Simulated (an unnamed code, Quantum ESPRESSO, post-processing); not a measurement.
# Charging Na(110), 5 layers, part 3 of 5

How does the Fermi level of Na(110), 5 layers move as charge is added against a counter-electrode?

Quantum ESPRESSO 7.5; plane-wave DFT, PBE, GBRV ultrasoft pseudopotentials; geometry by the unnamed code with PAW datasets.

So far. Step 3 (SCF with pw.x: charge -0.038 e): Gauss's law asks for a slope of 180.95 q/A = -0.543 eV/Å in the gap; the run gives -0.537. Step 4 (SCF with pw.x: charge -0.019 e): The electrode's potential over the Fermi level goes from 0.937 to 1.825 eV, the far face's from 2.861 to 2.834 eV.

## 5. SCF with pw.x

The input, q2.in:

```
&control
  prefix = 'q2'
  outdir = './out'
  pseudo_dir = './pseudo'
  calculation = 'scf'
  tprnfor = .true.
/
&system
  ibrav = 0
  nat = 5
  ntyp = 1
  ecutwfc = 40
  ecutrho = 200
  occupations = 'smearing'
  smearing = 'mv'
  degauss = 0.02
  assume_isolated = 'esm'
  esm_bc = 'bc3'
  tot_charge = 0.0
/
&electrons
  conv_thr = 1e-08
  mixing_beta = 0.4
  electron_maxstep = 120
  mixing_mode = 'local-TF'
  startingpot = 'file'
/
ATOMIC_SPECIES
  Na  22.9898  na_pbe_v1.5.uspp.F.UPF
CELL_PARAMETERS angstrom
  2.99106168440000 -2.11500000000000 0.00000000000000
  2.99106168440000 2.11500000000000 0.00000000000000
  0.00000000000000 0.00000000000000 26.96424673770000
ATOMIC_POSITIONS crystal
  Na  0.000000000000 0.000000000000 -0.163702037060
  Na  0.500000000000 0.500000000000 -0.052775085760
  Na  0.000000000000 0.000000000000 0.058151865540
  Na  0.500000000000 0.500000000000 0.166716836391
  Na  0.000000000000 0.000000000000 0.274960476028
K_POINTS automatic
  8 8 1 0 0 0
```

Run with:

```sh
cp -r out/q1.save out/q2.save
OMP_NUM_THREADS=1 mpirun -n 4 pw.x -nk 4 -in q2.in > q2.out
```

Output:

```text
[banner, memory and clock lines left out]
Program PWSCF v.7.5 starts
[...]
Message from routine setup:
[...]
number of electrons       =        45.00
     number of Kohn-Sham states=           28
     kinetic-energy cutoff     =      40.0000  Ry
     charge density cutoff     =     200.0000  Ry
[...]
number of k points=    21  Marzari-Vanderbilt smearing, width (Ry)=  0.0200
[...]
Dense  grid:   109997 G-vectors     FFT dimensions: (  32,  32, 240)
[...]
The initial density is read from file :
[...]
Starting wfcs are   25 randomized atomic wfcs +    3 random wfcs
[...]
negative rho (up, down):  1.219E-04 0.000E+00
[...]
estimated scf accuracy    <       0.98973985 Ry
[...]
negative rho (up, down):  1.724E-04 0.000E+00
[...]
estimated scf accuracy    <       0.30763692 Ry
[...]
estimated scf accuracy    <       0.01843471 Ry
[...]
estimated scf accuracy    <       0.00584191 Ry
[...]
estimated scf accuracy    <       0.00183118 Ry
[...]
estimated scf accuracy    <       0.00162864 Ry
[...]
estimated scf accuracy    <       0.00078061 Ry
[...]
estimated scf accuracy    <       0.00065051 Ry
[...]
estimated scf accuracy    <       0.00029069 Ry
[...]
estimated scf accuracy    <       0.00011176 Ry
[...]
estimated scf accuracy    <       0.00000789 Ry
[...]
estimated scf accuracy    <       0.00000458 Ry
[...]
estimated scf accuracy    <       0.00000254 Ry
[...]
estimated scf accuracy    <       0.00000039 Ry
[...]
estimated scf accuracy    <       0.00000022 Ry
[...]
negative rho (up, down):  2.934E-08 0.000E+00
[...]
estimated scf accuracy    <       0.00000003 Ry
[...]
estimated scf accuracy    <       0.00000005 Ry
[...]
the Fermi energy is    -2.8090 ev
!    total energy              =    -476.70338104 Ry
     estimated scf accuracy    <          6.4E-09 Ry
     smearing contrib. (-TS)   =      -0.00009664 Ry
     internal energy E=F+TS    =    -476.70328440 Ry
[...]
one-electron contribution =  -20734.33557143 Ry
     hartree contribution      =   10361.62412318 Ry
     xc contribution           =     -71.51057258 Ry
     ewald contribution        =    9967.51873643 Ry
     convergence has been achieved in  18 iterations
[...]
Total force =     0.001307     Total SCF correction =     0.000367
[...]
```

Read from the output:

```
Fermi energy                                                   : -2.809 eV
vacuum line at the lower end of the cell, over the Fermi level : 2.831 eV
slope of the potential above                                   : 0.001073 eV/Å
vacuum line at the upper end of the cell, over the Fermi level : 2.809 eV
```

The run needed 18 iterations to bring the estimated error under 1e-08 Ry.

The electrode's potential over the Fermi level goes from 1.825 to 2.809 eV, the far face's from 2.834 to 2.831 eV.

## 6. Self-consistent run: charge 0.019 e

q3.in, as its differences from the input of step 5:

```diff
@@ -1,3 +1,3 @@
 &control
-  prefix = 'q2'
+  prefix = 'q3'
   outdir = './out'
@@ -18,3 +18,3 @@
   esm_bc = 'bc3'
-  tot_charge = 0.0
+  tot_charge = 0.019
 /
```

Run with:

```sh
cp -r out/q2.save out/q3.save
OMP_NUM_THREADS=1 mpirun -n 4 pw.x -nk 4 -in q3.in > q3.out
```

Output:

```text
[banner, memory and clock lines left out]
Program PWSCF v.7.5 starts
[...]
Message from routine setup:
[...]
number of electrons       =        44.98
     number of Kohn-Sham states=           27
     kinetic-energy cutoff     =      40.0000  Ry
     charge density cutoff     =     200.0000  Ry
[...]
number of k points=    21  Marzari-Vanderbilt smearing, width (Ry)=  0.0200
[...]
Dense  grid:   109997 G-vectors     FFT dimensions: (  32,  32, 240)
[...]
The initial density is read from file :
[...]
Starting wfcs are   25 randomized atomic wfcs +    2 random wfcs
[...]
negative rho (up, down):  2.038E-04 0.000E+00
[...]
estimated scf accuracy    <       0.94869087 Ry
[...]
negative rho (up, down):  3.551E-04 0.000E+00
[...]
estimated scf accuracy    <       0.29714073 Ry
[...]
estimated scf accuracy    <       0.01609395 Ry
[...]
estimated scf accuracy    <       0.00537312 Ry
[...]
estimated scf accuracy    <       0.00181764 Ry
[...]
estimated scf accuracy    <       0.00176787 Ry
[...]
estimated scf accuracy    <       0.00113397 Ry
[...]
estimated scf accuracy    <       0.00045184 Ry
[...]
estimated scf accuracy    <       0.00023195 Ry
[...]
estimated scf accuracy    <       0.00014367 Ry
[...]
estimated scf accuracy    <       0.00000628 Ry
[...]
estimated scf accuracy    <       0.00000530 Ry
[...]
estimated scf accuracy    <       0.00000989 Ry
[...]
negative rho (up, down):  5.539E-07 0.000E+00
[...]
estimated scf accuracy    <       0.00000055 Ry
[...]
estimated scf accuracy    <       0.00000034 Ry
[...]
negative rho (up, down):  3.380E-07 0.000E+00
[...]
estimated scf accuracy    <       0.00000005 Ry
[...]
negative rho (up, down):  1.641E-07 0.000E+00
[...]
estimated scf accuracy    <       0.00000013 Ry
[...]
negative rho (up, down):  4.865E-08 0.000E+00
[...]
estimated scf accuracy    <       0.00000001 Ry
[...]
negative rho (up, down):  1.214E-07 0.000E+00
[...]
the Fermi energy is    -3.8639 ev
!    total energy              =    -476.69837560 Ry
     estimated scf accuracy    <          1.9E-09 Ry
     smearing contrib. (-TS)   =      -0.00005810 Ry
     internal energy E=F+TS    =    -476.69831750 Ry
[...]
one-electron contribution =  -20730.82865979 Ry
     hartree contribution      =   10358.11755151 Ry
     xc contribution           =     -71.50594566 Ry
     ewald contribution        =    9967.51873643 Ry
     convergence has been achieved in  19 iterations
[...]
Total force =     0.001360     Total SCF correction =     0.000203
[...]
```

Numbers from this step:

- Fermi energy: -3.864 eV
- vacuum line at the lower end of the cell, over the Fermi level: 2.819 eV
- slope of the potential above: 0.2718 eV/Å
- vacuum line at the upper end of the cell, over the Fermi level: 3.864 eV

The electrode's potential over the Fermi level goes from 2.809 to 3.864 eV, the far face's from 2.831 to 2.819 eV.

## 7. Self-consistent run: charge 0.038 e

q4.in, as its differences from the input of step 6:

```diff
@@ -1,3 +1,3 @@
 &control
-  prefix = 'q3'
+  prefix = 'q4'
   outdir = './out'
@@ -18,3 +18,3 @@
   esm_bc = 'bc3'
-  tot_charge = 0.019
+  tot_charge = 0.038
 /
```

Run with:

```sh
cp -r out/q3.save out/q4.save
OMP_NUM_THREADS=1 mpirun -n 4 pw.x -nk 4 -in q4.in > q4.out
```

Output:

```text
[banner, memory and clock lines left out]
Program PWSCF v.7.5 starts
[...]
Message from routine setup:
[...]
number of electrons       =        44.96
     number of Kohn-Sham states=           27
     kinetic-energy cutoff     =      40.0000  Ry
     charge density cutoff     =     200.0000  Ry
[...]
number of k points=    21  Marzari-Vanderbilt smearing, width (Ry)=  0.0200
[...]
Dense  grid:   109997 G-vectors     FFT dimensions: (  32,  32, 240)
[...]
The initial density is read from file :
[...]
negative rho (up, down):  1.213E-07 0.000E+00
     Starting wfcs are   25 randomized atomic wfcs +    2 random wfcs
[...]
negative rho (up, down):  1.690E-04 0.000E+00
[...]
estimated scf accuracy    <       0.92336812 Ry
[...]
negative rho (up, down):  3.395E-04 0.000E+00
[...]
estimated scf accuracy    <       0.29119017 Ry
[...]
estimated scf accuracy    <       0.01429406 Ry
[...]
estimated scf accuracy    <       0.00514221 Ry
[...]
estimated scf accuracy    <       0.00173281 Ry
[...]
estimated scf accuracy    <       0.00135813 Ry
[...]
estimated scf accuracy    <       0.00079156 Ry
[...]
estimated scf accuracy    <       0.00032317 Ry
[...]
estimated scf accuracy    <       0.00021597 Ry
[...]
estimated scf accuracy    <       0.00015388 Ry
[...]
estimated scf accuracy    <       0.00000700 Ry
[...]
estimated scf accuracy    <       0.00000926 Ry
[...]
negative rho (up, down):  8.687E-08 0.000E+00
[...]
estimated scf accuracy    <       0.00000614 Ry
[...]
negative rho (up, down):  2.432E-06 0.000E+00
[...]
estimated scf accuracy    <       0.00000029 Ry
[...]
negative rho (up, down):  1.397E-08 0.000E+00
[...]
estimated scf accuracy    <       0.00000024 Ry
[...]
negative rho (up, down):  4.902E-07 0.000E+00
[...]
estimated scf accuracy    <       0.00000005 Ry
[...]
negative rho (up, down):  4.352E-07 0.000E+00
[...]
estimated scf accuracy    <       0.00000019 Ry
[...]
negative rho (up, down):  4.701E-07 0.000E+00
[...]
the Fermi energy is    -4.9733 ev
!    total energy              =    -476.69205848 Ry
     estimated scf accuracy    <          5.5E-09 Ry
     smearing contrib. (-TS)   =       0.00000184 Ry
     internal energy E=F+TS    =    -476.69206032 Ry
[...]
one-electron contribution =  -20727.14166679 Ry
     hartree contribution      =   10354.43202382 Ry
     xc contribution           =     -71.50115378 Ry
     ewald contribution        =    9967.51873643 Ry
     convergence has been achieved in  18 iterations
[...]
Total force =     0.001397     Total SCF correction =     0.000251
[...]
```

Numbers from this step:

| Quantity | Value |
| --- | --- |
| Fermi energy | -4.973 eV |
| vacuum line at the lower end of the cell, over the Fermi level | 2.805 eV |
| slope of the potential above | 0.5428 eV/Å |
| vacuum line at the upper end of the cell, over the Fermi level | 4.972 eV |

The electrode's potential over the Fermi level goes from 3.864 to 4.972 eV, the far face's from 2.819 to 2.805 eV.

## 8. Self-consistent run: charge 0.0759 e

q5.in, as its differences from the input of step 7:

```diff
@@ -1,3 +1,3 @@
 &control
-  prefix = 'q4'
+  prefix = 'q5'
   outdir = './out'
@@ -18,3 +18,3 @@
   esm_bc = 'bc3'
-  tot_charge = 0.038
+  tot_charge = 0.0759
 /
```

Run with:

```sh
cp -r out/q4.save out/q5.save
OMP_NUM_THREADS=1 mpirun -n 4 pw.x -nk 4 -in q5.in > q5.out
```

Output:

```text
[banner, memory and clock lines left out]
Program PWSCF v.7.5 starts
[...]
Message from routine setup:
[...]
number of electrons       =        44.92
     number of Kohn-Sham states=           27
     kinetic-energy cutoff     =      40.0000  Ry
     charge density cutoff     =     200.0000  Ry
[...]
number of k points=    21  Marzari-Vanderbilt smearing, width (Ry)=  0.0200
[...]
Dense  grid:   109997 G-vectors     FFT dimensions: (  32,  32, 240)
[...]
The initial density is read from file :
[...]
negative rho (up, down):  4.697E-07 0.000E+00
     Starting wfcs are   25 randomized atomic wfcs +    2 random wfcs
[...]
negative rho (up, down):  1.447E-03 0.000E+00
[...]
estimated scf accuracy    <       3.02273096 Ry
[...]
negative rho (up, down):  2.633E-03 0.000E+00
[...]
estimated scf accuracy    <       1.15215910 Ry
[...]
negative rho (up, down):  1.004E-04 0.000E+00
[...]
estimated scf accuracy    <       0.07236655 Ry
[...]
estimated scf accuracy    <       0.03029959 Ry
[...]
estimated scf accuracy    <       0.02237446 Ry
[...]
estimated scf accuracy    <       0.00670118 Ry
[...]
estimated scf accuracy    <       0.00832764 Ry
[...]
estimated scf accuracy    <       0.00435120 Ry
[...]
negative rho (up, down):  4.899E-06 0.000E+00
[...]
estimated scf accuracy    <       0.00202128 Ry
[...]
estimated scf accuracy    <       0.00287830 Ry
[...]
estimated scf accuracy    <       0.00018165 Ry
[...]
estimated scf accuracy    <       0.00033220 Ry
[...]
estimated scf accuracy    <       0.00013316 Ry
[...]
negative rho (up, down):  6.587E-08 0.000E+00
[...]
estimated scf accuracy    <       0.00003905 Ry
[...]
estimated scf accuracy    <       0.00000715 Ry
[...]
estimated scf accuracy    <       0.00000208 Ry
[...]
estimated scf accuracy    <       0.00000103 Ry
[...]
negative rho (up, down):  2.845E-08 0.000E+00
[...]
estimated scf accuracy    <       0.00000137 Ry
[...]
negative rho (up, down):  2.329E-06 0.000E+00
[...]
estimated scf accuracy    <       0.00000056 Ry
[...]
negative rho (up, down):  1.298E-06 0.000E+00
[...]
estimated scf accuracy    <       0.00000002 Ry
[...]
negative rho (up, down):  1.506E-06 0.000E+00
[...]
estimated scf accuracy    <       0.00000002 Ry
[...]
negative rho (up, down):  1.850E-06 0.000E+00
[...]
estimated scf accuracy    <       0.00000004 Ry
[...]
negative rho (up, down):  1.556E-06 0.000E+00
[...]
the Fermi energy is    -7.3146 ev
!    total energy              =    -476.67487962 Ry
     estimated scf accuracy    <          7.3E-09 Ry
     smearing contrib. (-TS)   =       0.00016312 Ry
     internal energy E=F+TS    =    -476.67504274 Ry
[...]
one-electron contribution =  -20719.39612850 Ry
     hartree contribution      =   10346.69337202 Ry
     xc contribution           =     -71.49102270 Ry
     ewald contribution        =    9967.51873643 Ry
     convergence has been achieved in  23 iterations
[...]
Total force =     0.001814     Total SCF correction =     0.000295
[...]
```

This step gave:

```
Fermi energy                                                   : -7.315 eV
vacuum line at the lower end of the cell, over the Fermi level : 2.800 eV
slope of the potential above                                   : 1.084 eV/Å
vacuum line at the upper end of the cell, over the Fermi level : 7.313 eV
```

The electrode's potential over the Fermi level goes from 4.972 to 7.313 eV, the far face's from 2.805 to 2.800 eV.

Gauss's law asks for a slope of 180.95 q/A = 1.086 eV/Å in the gap; the run gives 1.084.

Each curve counts from the Fermi level of its own run.

The potential energy (potential at -0.038 e) oscillates, so the rows of the table below give means over windows of 2.92 Å about each position, cut where the curve ends. Its maxima inside the range that stand out by 2 % of the span (Å: eV): -4.4: 23.5, -2.9: 1.83, -1.5: 23.5, 0.1: 1.85, 1.6: 23.7, 3.0: 1.77, 4.5: 23.7, 6.0: 1.72, 7.4: 23.6, 9.9: 2.51. Its minima: -5.2: 0.233, -3.6: 0.607, -2.2: 0.534, -0.7: 0.591, 0.8: 0.538, 2.4: 0.527, 3.7: 0.519, 5.3: 0.462, 6.6: 0.519, 8.2: 0.242.

The runs together. Potential energy against z; means over each step:

| z (Å) | potential at -0.038 e (eV) | potential at -0.019 e (eV) | potential at 0 e (eV) | potential at 0.019 e (eV) | potential at 0.038 e (eV) | potential at 0.0759 e (eV) |
| --- | --- | --- | --- | --- | --- | --- |
| -12.02 | 2.86 | 2.83 | 2.83 | 2.82 | 2.81 | 2.80 |
| -9.10 | 2.84 | 2.82 | 2.82 | 2.81 | 2.80 | 2.79 |
| -6.18 | 2.86 | 2.84 | 2.85 | 2.84 | 2.83 | 2.83 |
| -3.26 | 6.98 | 6.97 | 6.98 | 6.97 | 6.97 | 6.97 |
| -0.34 | 7.10 | 7.09 | 7.10 | 7.09 | 7.09 | 7.10 |
| 2.58 | 7.31 | 7.31 | 7.31 | 7.31 | 7.31 | 7.32 |
| 5.50 | 7.32 | 7.31 | 7.32 | 7.32 | 7.32 | 7.32 |
| 8.42 | 7.27 | 7.26 | 7.25 | 7.25 | 7.26 | 7.31 |
| 11.34 | 2.01 | 2.35 | 2.78 | 3.26 | 3.79 | 4.98 |

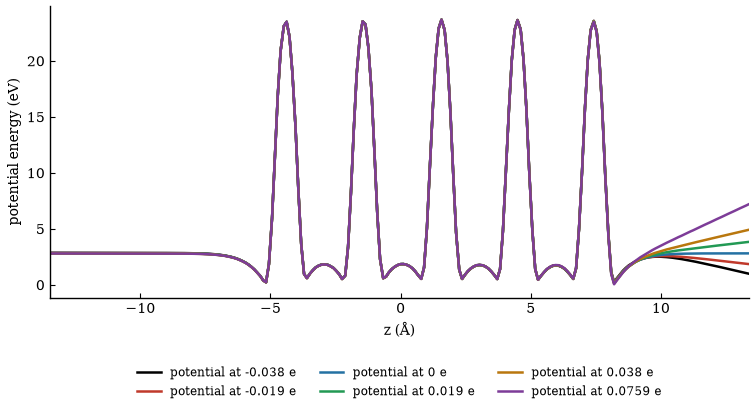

Potential energy, plotted against z.

## 9. Potential against charge, and the capacitance

Numbers from this step:

| Quantity | Value |
| --- | --- |
| mean capacitance (straight-line fit) | 2.249 μF/cm² |
| effective gap ε₀/C | 3.938 Å |

Electrode's potential less the Fermi level against charge of the slab:

| charge of the slab (1e13 e/cm²) | electrode's potential less the Fermi level (eV) |
| --- | --- |
| -3.00 | 0.937 |
| -1.50 | 1.82 |
| 0.00 | 2.81 |
| 1.50 | 3.86 |
| 3.00 | 4.97 |
| 6.00 | 7.31 |

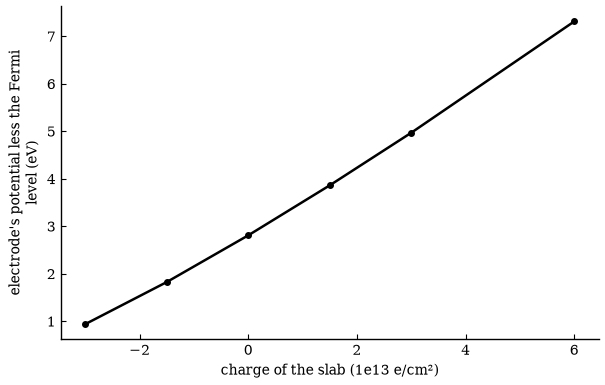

Electrode's potential less the Fermi level against charge of the slab.

The differential capacitance by charge of the slab:

| charge of the slab (1e13 e/cm²) | differential capacitance (μF/cm²) |
| --- | --- |
| -2.25 | 2.71 |
| -0.75 | 2.44 |
| 0.75 | 2.28 |
| 2.25 | 2.17 |
| 4.50 | 2.05 |

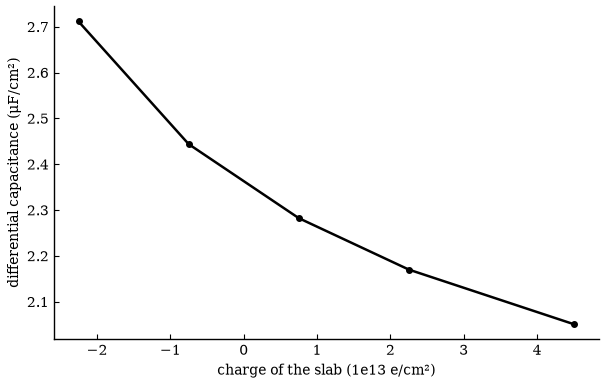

Differential capacitance, plotted against charge of the slab.

(Part 3 of 5 ends here.)

[Logs are printed without paths, hosts, clocks, repeated set-up lines and the standing remarks that a program may print on its own settings, such as how far it seeks lower states.]

[Hosts, paths, dates, database ids (printed as entryN), source tags and the programs' standing remarks are cut or masked in the printed files.]

[Maps of the electrostatic potential energy from the unnamed code leave out the sawtooth potential of an applied field or a dipole correction, so their vacuum need not be flat; planar profiles and work functions include it.]
